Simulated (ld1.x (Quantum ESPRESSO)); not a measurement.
**Fe, PAW: a sweep of the rcutus of the s waves**

One potential is built and tested. Then the rcutus of the s waves is changed, to learn what it costs or gains.

Program: ld1.x (Quantum ESPRESSO) 7.5. Reference atom: PBE, scalar-relativistic, spherical and spin-unpolarised. All values are calculated.

2 further runs of the same task are left out: 1 that didn't finish, 1 set aside as unsound or not needed.

## Step 1: The atom and the settings

Typed settings, in words:

* element: iron (Fe, Z = 26)
* type: PAW
* frozen core: [Ar]
* valence charge: 8
* reference configuration: 3d6 4s2 4p0
* partial waves: 4s (bound): rcut 1.80, rcutus 2.10 bohr; 4s channel at 2.5 Ry: rcut 1.80, rcutus 2.10 bohr; 4p (bound, empty): rcut 2.95, rcutus 3.55 bohr; 4p channel at 3.9 Ry: rcut 2.95, rcutus 3.55 bohr; 3d (bound): rcut 1.25, rcutus 1.70 bohr; 3d channel at 1.2 Ry: rcut 1.25, rcutus 1.70 bohr
* local potential: all-electron potential smoothed inside 2.80 bohr (lloc = -1)
* core correction: Bessel-smoothed model core inside 1.70 bohr
* augmentation charge: PSQ, inside the norm-conserving radii

The nodes and maxima of the atom's own shells, from an earlier all-electron run, set the scale for the radii.

All-electron outer shells of the reference configuration (PBE, scalar-relativistic, ld1.x):

```json
{"shell": "3s", "level (eV)": "-94.02", "outermost node (bohr)": "0.33", "outermost maximum (bohr)": "0.70"}
{"shell": "3p", "level (eV)": "-60.04", "outermost node (bohr)": "0.30", "outermost maximum (bohr)": "0.72"}
{"shell": "3d", "level (eV)": "-7.50", "outermost node (bohr)": "–", "outermost maximum (bohr)": "0.71"}
{"shell": "4s", "level (eV)": "-5.29", "outermost node (bohr)": "1.00", "outermost maximum (bohr)": "2.41"}
{"shell": "4p", "level (eV)": "-1.33", "outermost node (bohr)": "1.10", "outermost maximum (bohr)": "3.33"}
```

## Step 2: The first potential

Fe.in

```
 &input
   title='Fe', zed=26., rel=1, dft='PBE', iswitch=3,
   config='[Ar] 3d6 4s2 4p0',
   nld=3, rlderiv=3.85, eminld=-3.0, emaxld=5.0, deld=0.02
 /
 &inputp
   pseudotype=3, lpaw=.true., tm=.true., lloc=-1, rcloc=2.80,
   nlcc=.true., new_core_ps=.true., rcore=1.70,
   which_augfun='PSQ', rmatch_augfun_nc=.true.,
   file_pseudopw='Fe.UPF', file_wfcaegen='ae.wfc', file_wfcncgen='nc.wfc', file_beta='beta', file_chi='chi', file_wfcusgen='us.wfc'
 /
6
4S  1  0   2.00   0.00  1.80  2.10  0.0
4S  1  0   0.00   2.50  1.80  2.10  0.0
4P  2  1   0.00   0.00  2.95  3.55  0.0
4P  2  1   0.00   3.90  2.95  3.55  0.0
3D  3  2   6.00   0.00  1.25  1.70  0.0
3D  3  2   0.00   1.20  1.25  1.70  0.0
 &test
   configts(1)='3d6 4s2 4p0'
 /
```

Started as:

```console
$ ld1.x < Fe.in > Fe.out
```

What the program wrote to Fe.out (without the banner and most projector matrices):

```text
     Program LD1 v.7.5
     --------------------------- All-electron run ----------------------------

     Fe
     scalar relativistic calculation

     atomic number is 26.00
     dft =PBE   lsd =0 sic =0 latt =0  beta=0.20 tr2=1.0E-14
     Exchange-correlation= PBE
                           (   1   4   3   4   0   0   0)
     mesh =1191 r(mesh) = 101.18024 a.u. xmin = -7.00 dx = 0.01250
     1 Ry =  13.60569312 eV, c = 137.03599908

     n l     nl                  e(Ry)          e(Ha)          e(eV)
     1 0     1S 1( 2.00)      -514.4115      -257.2057     -6998.9247
     2 0     2S 1( 2.00)       -60.2488       -30.1244      -819.7264
     2 1     2P 1( 6.00)       -51.3354       -25.6677      -698.4539
     3 0     3S 1( 2.00)        -6.9102        -3.4551       -94.0175
     3 1     3P 1( 6.00)        -4.4131        -2.2065       -60.0427
     3 2     3D 1( 6.00)        -0.5516        -0.2758        -7.5048
     4 0     4S 1( 2.00)        -0.3889        -0.1945        -5.2918
     4 1     4P 1( 0.00)        -0.0974        -0.0487        -1.3253

     final scf error:  5.6E-15 reached in  30 iterations

     Etot =   -2544.902313 Ry,   -1272.451157 Ha,  -34625.159902 eV

     Ekin =    2575.339029 Ry,    1287.669514 Ha,   35039.272513 eV
     Encl =   -6085.383349 Ry,   -3042.691675 Ha,  -82795.858387 eV
     Eh   =    1076.231767 Ry,     538.115884 Ha,   14642.879154 eV
     Exc  =    -111.089760 Ry,     -55.544880 Ha,   -1511.453182 eV

     normalization and overlap integrals

     s(1S/1S) =  1.000000  <r> =   0.0585  <r2> =    0.0046  r(max) =   0.0385
     s(2S/2S) =  1.000000  <r> =   0.2669  <r2> =    0.0841  r(max) =   0.2213
     s(2P/2P) =  1.000000  <r> =   0.2355  <r2> =    0.0682  r(max) =   0.1790
     s(3S/3S) =  1.000000  <r> =   0.8106  <r2> =    0.7587  r(max) =   0.6990
     s(3P/3P) =  1.000000  <r> =   0.8577  <r2> =    0.8683  r(max) =   0.7167
     s(3D/3D) =  1.000000  <r> =   1.1409  <r2> =    1.7649  r(max) =   0.7078
     s(4S/4S) =  1.000000  <r> =   2.9886  <r2> =   10.4166  r(max) =   2.4095
     s(4P/4P) =  1.000000  <r> =   4.4716  <r2> =   24.1571  r(max) =   3.3348

     ------------------------ End of All-electron run ------------------------

     --------------------- Generating PAW atomic setup --------------------

      Generating local potential from pseudized AE potential:
      Matching radius rcloc =   2.8000

      Local pseudo, rcloc= 2.835 Estimated cut-off energy=     3.01 Ry

      Computing core charge for nlcc:

       r > 1.72 : true rho core
      Core charge pseudized with two Bessel functions
      Integrated core pseudo-charge :   4.10
      Wfc-us  4S rcutus= 2.100  Estimated cut-off energy=     9.64 Ry
      Wfc-us  4S rcutus= 2.100  Estimated cut-off energy=    14.80 Ry
      Wfc-us  4P rcutus= 3.550  Estimated cut-off energy=     5.99 Ry
      Wfc-us  4P rcutus= 3.550  Estimated cut-off energy=     8.31 Ry
      Wfc-us  3D rcutus= 1.719  Estimated cut-off energy=    39.48 Ry
      Wfc-us  3D rcutus= 1.719  Estimated cut-off energy=    70.93 Ry

     Required augmentation: PSQ   radius:    3.550000

     Q pseudized with Bessel functions
     Expected ecutrho=     260.6778 due to l1=  2   l2=  2

     Estimated PAW energy = -141.047692 Ryd

     The PAW screened D coefficients
     0.22927     0.35080     0.00000     0.00000     0.00000     0.00000
     0.35080     0.53025     0.00000     0.00000     0.00000     0.00000
     0.00000     0.00000     0.07956     0.07361     0.00000     0.00000
     0.00000     0.00000     0.07361     0.05325     0.00000     0.00000
     0.00000     0.00000     0.00000     0.00000    -2.37681    -2.28900
     0.00000     0.00000     0.00000     0.00000    -2.28900    -5.44942

     The PAW descreened D coefficients (US)
     0.24137     0.30218     0.00000     0.00000     0.00000     0.00000
     0.30218     0.37204     0.00000     0.00000     0.00000     0.00000
     0.00000     0.00000    -0.00182    -0.14433     0.00000     0.00000
     0.00000     0.00000    -0.14433    -0.12438     0.00000     0.00000
     0.00000     0.00000     0.00000     0.00000    -0.74656    -1.52884
     0.00000     0.00000     0.00000     0.00000    -1.52884    -5.39556

     ------------------- End of pseudopotential generation -------------------

     [... the all-electron block is printed once more ...]


     Computing logarithmic derivative in   3.85038
     Computing logarithmic derivative in   3.85038
     Computing the partial wave expansion
     R is outside the sphere for l=    0 j= 0.00
     R is outside the sphere for l=    0 j= 0.00
     R is outside the sphere for l=    1 j= 0.00
     R is outside the sphere for l=    1 j= 0.00
     R is outside the sphere for l=    2 j= 0.00
     R is outside the sphere for l=    2 j= 0.00

     ---------------------- Testing the pseudopotential ----------------------

     Fe
     scalar relativistic calculation

     atomic number is 26.00   valence charge is  8.00
     dft = SLA  PW   PBX  PBC   lsd =0 sic =0 latt =0  beta=0.20 tr2=1.0E-14
     mesh =1191 r(mesh) = 101.18024 xmin = -7.00 dx = 0.01250

     n l     nl             e AE (Ry)        e PS (Ry)    De AE-PS (Ry)
     3 2     3D   1( 6.00)       -0.55159       -0.55159        0.00000
     1 0     4S   1( 2.00)       -0.38894       -0.38894        0.00000
     2 1     4P   1( 0.00)       -0.09741       -0.09741        0.00000

     eps = 5.3E-16  iter =  4

     Etot =   -2544.902313 Ry,   -1272.451157 Ha,  -34625.159902 eV
     Etotps =  -141.047694 Ry,     -70.523847 Ha,   -1919.051638 eV

     Ekin =      89.326428 Ry,      44.663214 Ha,    1215.347973 eV
     Encl =    -159.597355 Ry,     -79.798677 Ha,   -2171.432631 eV
     Ehrt =      40.312991 Ry,      20.156495 Ha,     548.486182 eV
     Ecxc =    -111.089758 Ry,     -55.544879 Ha,   -1511.453162 eV
     (Ecc =      -4.870764 Ry,      -2.435382 Ha,     -66.270113 eV)

     ---------------------- End of pseudopotential test ----------------------
```

Run time: 2.2 s. Hardware: 1 thread, shared host. (Generation and the later configuration tests together.)

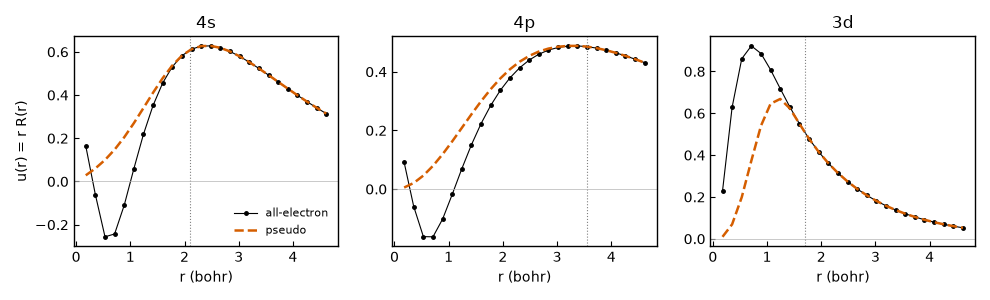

All-electron and pseudo partial waves (4s, 4p, 3d), with the matching radii dotted. The curves join 26 sampled radii, too few to resolve the innermost nodes.

## Step 3: Transferability test

Fe.test.in

```
 &input
   title='Fe', zed=26., rel=1, dft='PBE', iswitch=2,
   config='[Ar] 3d6 4s2 4p0'
 /
 &test
   file_pseudo='Fe.UPF', nconf=8,
   configts(1)='3d6 4s2 4p0',
   configts(2)='3d6 4s1 4p0',
   configts(3)='3d6 4s0 4p0',
   configts(4)='3d5 4s0 4p0',
   configts(5)='3d7 4s1 4p0',
   configts(6)='3d6.5 4s1.5 4p0',
   configts(7)='3d5 4s2 4p1',
   configts(8)='3d6 4s1 4p1'
 /
```

Started as:

```console
$ ld1.x < Fe.test.in > Fe.test.out
```

Fe.test.out, the pseudopotential blocks, each with the warnings that came before it:

```text
     ---------------------- Testing the pseudopotential ----------------------

     Fe
     scalar relativistic calculation

     atomic number is 26.00   valence charge is  8.00
     dft =SLA  PW   PBX  PBC   lsd =0 sic =0 latt =0  beta=0.20 tr2=1.0E-14
     mesh =1191 r(mesh) = 101.18024 xmin = -7.00 dx = 0.01250

     n l     nl             e AE (Ry)        e PS (Ry)    De AE-PS (Ry)
     3 2     3D   1( 6.00)       -0.55159       -0.55159        0.00000
     1 0     4S   1( 2.00)       -0.38894       -0.38894        0.00000
     2 1     4P   1( 0.00)       -0.09741       -0.09741        0.00000

     eps = 5.2E-16  iter =  4

     Etot =   -2544.902313 Ry,   -1272.451157 Ha,  -34625.159902 eV
     Etotps =  -141.047694 Ry,     -70.523847 Ha,   -1919.051638 eV

     Ekin =      89.326428 Ry,      44.663214 Ha,    1215.347973 eV
     Encl =    -159.597355 Ry,     -79.798677 Ha,   -2171.432631 eV
     Ehrt =      40.312991 Ry,      20.156495 Ha,     548.486182 eV
     Ecxc =    -111.089758 Ry,     -55.544879 Ha,   -1511.453162 eV
     (Ecc =      -4.870764 Ry,      -2.435382 Ha,     -66.270113 eV)

     ---------------------- End of pseudopotential test ----------------------

     ---------------------- Testing the pseudopotential ----------------------

     Fe
     [...]
     n l     nl             e AE (Ry)        e PS (Ry)    De AE-PS (Ry)
     3 2     3D   1( 6.00)       -1.17273       -1.17137       -0.00135
     1 0     4S   1( 1.00)       -0.90612       -0.90643        0.00031
     2 1     4P   1( 0.00)       -0.53939       -0.53996        0.00057

     eps = 3.1E-15  iter =  9

     Etot =   -2544.260749 Ry,   -1272.130374 Ha,  -34616.430970 eV
     Etotps =  -140.405928 Ry,     -70.202964 Ha,   -1910.319964 eV
     dEtot_ae =       0.641565 Ry
     dEtot_ps =       0.641766 Ry,   Delta E=      -0.000201 Ry

     [...]
     ---------------------- End of pseudopotential test ----------------------

     ---------------------- Testing the pseudopotential ----------------------

     Fe
     [...]
     n l     nl             e AE (Ry)        e PS (Ry)    De AE-PS (Ry)
     3 2     3D   1( 6.00)       -1.89018       -1.88871       -0.00147
     1 0     4S   1( 0.00)       -1.48462       -1.48553        0.00091
     2 1     4P   1( 0.00)       -1.05088       -1.05315        0.00227

     eps = 5.2E-15  iter = 11

     Etot =   -2543.069838 Ry,   -1271.534919 Ha,  -34600.227810 eV
     Etotps =  -139.214341 Ry,     -69.607171 Ha,   -1894.107608 eV
     dEtot_ae =       1.832475 Ry
     dEtot_ps =       1.833352 Ry,   Delta E=      -0.000877 Ry

     [...]
     ---------------------- End of pseudopotential test ----------------------

     BEWARE! Errors in PS-KS equations
     Warning: n=1, l=0 expected 0 nodes, found 2
     Warning: n=2, l=1 expected 0 nodes, found 2
     Warning: n=3, l=2 expected 0 nodes, found 1
     ---------------------- Testing the pseudopotential ----------------------

     Fe
     [...]
     n l     nl             e AE (Ry)        e PS (Ry)    De AE-PS (Ry)
     3 2     3D   1( 5.00)       -3.17627       -3.17627        0.00000
     1 0     4S   1( 0.00)       -2.30054       -2.30054        0.00000
     2 1     4P   1( 0.00)       -1.77381       -1.77381        0.00000

     eps = 1.9E-30  iter =  3

     Etot =   -2540.554477 Ry,   -1270.277238 Ha,  -34566.004573 eV
     Etotps =  -113.582697 Ry,     -56.791349 Ha,   -1545.371320 eV
     dEtot_ae =       4.347837 Ry
     dEtot_ps =      27.464997 Ry,   Delta E=     -23.117160 Ry

     [...]
     ---------------------- End of pseudopotential test ----------------------

     BEWARE! Errors in PS-KS equations
     ---------------------- Testing the pseudopotential ----------------------

     Fe
     [...]
     n l     nl             e AE (Ry)        e PS (Ry)    De AE-PS (Ry)
     3 2     3D   1( 7.00)       -0.28033       -0.04625       -0.23408  !
     1 0     4S   1( 1.00)       -0.31273       -0.02504       -0.28769  !
     2 1     4P   1( 0.00)       -0.06376       -0.06376        0.00000

     eps = 1.8E-15  iter = 27

     Etot =   -2544.960455 Ry,   -1272.480228 Ha,  -34625.950962 eV
     Etotps =   -98.050133 Ry,     -49.025067 Ha,   -1334.040025 eV
     dEtot_ae =      -0.058142 Ry
     dEtot_ps =      42.997560 Ry,   Delta E=     -43.055702 Ry

     [...]
     ---------------------- End of pseudopotential test ----------------------

     ---------------------- Testing the pseudopotential ----------------------

     Fe
     [...]
     n l     nl             e AE (Ry)        e PS (Ry)    De AE-PS (Ry)
     3 2     3D   1( 6.50)       -0.40285       -0.39803       -0.00482
     1 0     4S   1( 1.50)       -0.34832       -0.34948        0.00116
     2 1     4P   1( 0.00)       -0.07918       -0.07977        0.00059

     eps = 8.4E-15  iter = 14

     Etot =   -2544.955774 Ry,   -1272.477887 Ha,  -34625.887277 eV
     Etotps =  -141.099439 Ry,     -70.549719 Ha,   -1919.755663 eV
     dEtot_ae =      -0.053461 Ry
     dEtot_ps =      -0.051745 Ry,   Delta E=      -0.001716 Ry

     [...]
     ---------------------- End of pseudopotential test ----------------------

     ---------------------- Testing the pseudopotential ----------------------

     Fe
     [...]
     n l     nl             e AE (Ry)        e PS (Ry)    De AE-PS (Ry)
     3 2     3D   1( 5.00)       -1.03667       -1.06476        0.02809  !
     1 0     4S   1( 2.00)       -0.55032       -0.55005       -0.00027
     2 1     4P   1( 1.00)       -0.19301       -0.19274       -0.00028

     eps = 5.5E-15  iter = 14

     Etot =   -2544.259401 Ry,   -1272.129701 Ha,  -34616.412636 eV
     Etotps =  -140.392725 Ry,     -70.196363 Ha,   -1910.140339 eV
     dEtot_ae =       0.642912 Ry
     dEtot_ps =       0.654968 Ry,   Delta E=      -0.012056 Ry

     [...]
     ---------------------- End of pseudopotential test ----------------------

     ---------------------- Testing the pseudopotential ----------------------

     Fe
     [...]
     n l     nl             e AE (Ry)        e PS (Ry)    De AE-PS (Ry)
     3 2     3D   1( 6.00)       -0.67538       -0.67476       -0.00062
     1 0     4S   1( 1.00)       -0.46745       -0.46746        0.00001
     2 1     4P   1( 1.00)       -0.15585       -0.15582       -0.00003

     eps = 8.1E-15  iter = 11

     Etot =   -2544.600603 Ry,   -1272.300302 Ha,  -34621.054926 eV
     Etotps =  -140.745927 Ry,     -70.372963 Ha,   -1914.945891 eV
     dEtot_ae =       0.301710 Ry
     dEtot_ps =       0.301767 Ry,   Delta E=      -0.000057 Ry

     [...]
     ---------------------- End of pseudopotential test ----------------------
```

2 tests gave no usable energy difference (3d5 4s0 4p0; 3d7 4s1 4p0).

Excitation and ionisation energies from 3d6 4s2 4p0, with the error of the potential.

```csv
valence configuration,charge,ΔE all-electron (eV),error AE − PS (meV)
3d6 4s1 4p0,+1,8.729,-2.7
3d6 4s0 4p0,+2,24.932,-12
3d6.5 4s1.5 4p0,0,-0.727,-23
3d5 4s2 4p1,0,8.747,-164
3d6 4s1 4p1,0,4.105,-0.8
```

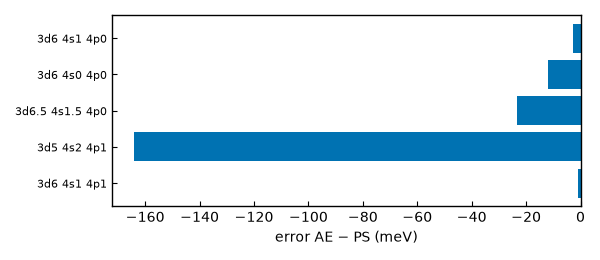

Error of the potential in each test configuration.

## Step 4: Does it scatter like the atom?

Taken from the files of the generation run. The phase is arctan(r·u′/u) with u = r·R, unwrapped, with energies in Ry. A pole is an energy at which the radial function vanishes at the test radius. The pseudo phase is shifted by a multiple of π to meet the all-electron one at the reference energy. Levels narrower than the energy grid can be missing from the poles. The last column is the largest difference on the grid between −1 and +1 Ry.

```tsv
channel	radius (bohr)	reference (Ry)	poles AE	poles PS	window around the reference with phases within 0.05 rad (Ry)	largest difference near zero (rad)
s	3.85	-0.39	-0.04, 3.13	-0.04, 3.12, 4.07	below 3.9	0.001
p	3.85	-0.10	0.55, 3.80	0.53, 3.80	below 1.4	0.011
d	3.85	-0.55	-0.53, 1.62, 4.99	-0.53, 1.62	below 3.0	0.001
```

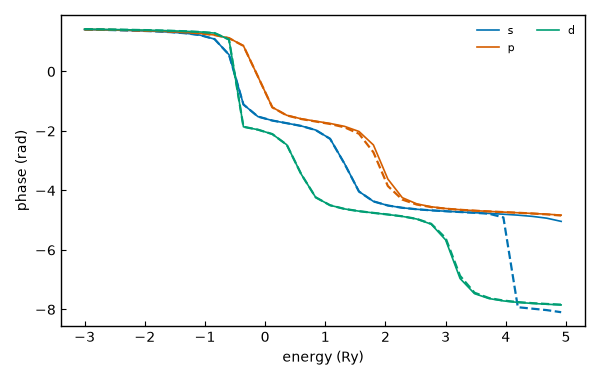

All-electron (solid) and pseudo (dashed) phases against energy.

## Step 5: Plane-wave convergence, by spherical Bessel functions

This step uses the generator's waves and projectors in a separate script. Basis: spherical Bessel functions vanishing at 20 bohr, q² up to the cutoff; potential fixed at the reference.

All-electron valence levels (Ry): 4s -0.3889, 4p -0.0974, 3d -0.5516. The lowest levels of each channel (Ry) by cutoff; the last column sums, over occupied levels, occupation times the distance from the level at 400 Ry. A positive value at high cutoff is not a bound level.

| cutoff (Ry) | s #1 | p #1 | d #1 | f #1 | Σ f·Δε (mRy) |
| --- | --- | --- | --- | --- | --- |
| 8 | -0.3884 | -0.0974 | -0.0155 | 0.1111 | 3217.8 |
| 12 | -0.3888 | -0.0974 | -0.2948 | 0.1111 | 1541.3 |
| 15 | -0.3888 | -0.0974 | -0.3963 | 0.1111 | 931.7 |
| 21 | -0.3889 | -0.0974 | -0.5177 | 0.1111 | 203.4 |
| 25 | -0.3889 | -0.0974 | -0.5351 | 0.1111 | 98.8 |
| 35 | -0.3889 | -0.0974 | -0.5506 | 0.1111 | 6.2 |
| 40 | -0.3889 | -0.0974 | -0.5511 | 0.1111 | 3.0 |
| 50 | -0.3890 | -0.0974 | -0.5513 | 0.1111 | 1.7 |
| 55 | -0.3890 | -0.0974 | -0.5514 | 0.1111 | 0.9 |
| 70 | -0.3890 | -0.0974 | -0.5515 | 0.1111 | 0.4 |
| 400 | -0.3890 | -0.0974 | -0.5516 | 0.1111 | 0.0 |

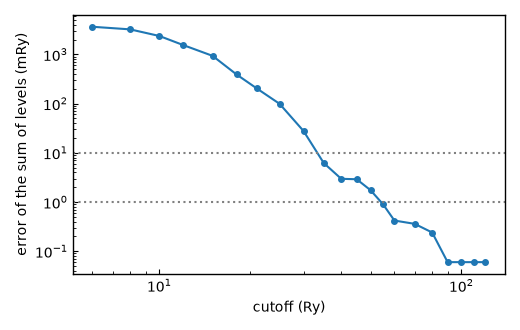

Occupation-weighted error of the valence levels against the cutoff; the dotted lines mark 10 and 1 mRy.

The sum stays within 10 mRy from 35 Ry and within 1 mRy from 55 Ry. The sum leaves out empty levels, which can need more. Ghost test: no level below the all-electron spectrum of its channel (s, p, d, f tested).

(Continued in part 2 of 2.)
